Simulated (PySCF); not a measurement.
Input file:

```
{"job": {"kind": "uv", "xc": "PBE0", "basis": "def2-SVPD", "nstates": 8, "ntriplets": 3}, "charge": 0, "multiplicity": 1}
F     -1.520990    -0.990049    -0.864247
P     -0.812564     0.414748    -0.471970
F     -1.695053     0.623946     0.871927
P      0.975378    -0.422399     0.486703
H      1.452045     0.871022     0.715132
H      1.604307    -0.495278    -0.759120
```

Run with:

```sh
OMP_NUM_THREADS=1 python probes_run.py task.json out
```

Geometry: GFN2-xTB.

Level of theory: PySCF, PBE0/def2-SVPD, SCF density, gas phase.

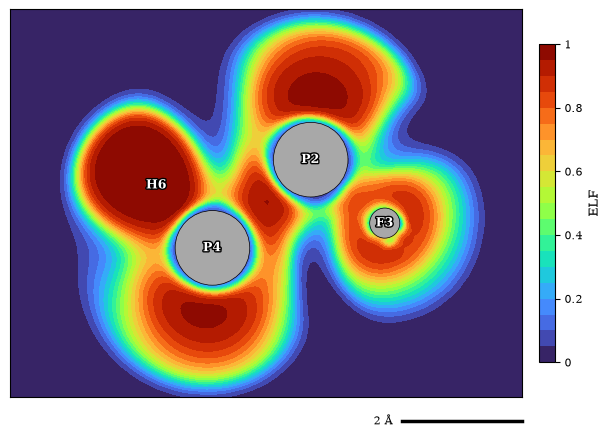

F$_{2}$H$_{2}$P$_{2}$ (PF2PH2). ELF on the plane of atoms P2, P4 and H6. Grey discs cover the atomic cores.

Read the bonding off the picture.

Answer. The section cuts through P, F and H sites. P–F (1.62 Å): the ELF peaks at about 0.80 in the valence shell of F, 0.5 Å from its nucleus, and is about 0.65 at the midpoint. P–P (2.19 Å): the ELF peaks at about 0.95 between the atoms, as expected for a covalent bond. P–H (1.40 Å): the ELF climbs to about 1 towards the hydrogen, as it does in any bond to H. The ELF also peaks beside P4, F3 and P2, away from the bonds: lone-pair regions.

The TDDFT PBE0/def2-SVPD run behind this (6 atoms in its input) took 10 s (wall time) on one thread (processor not recorded).
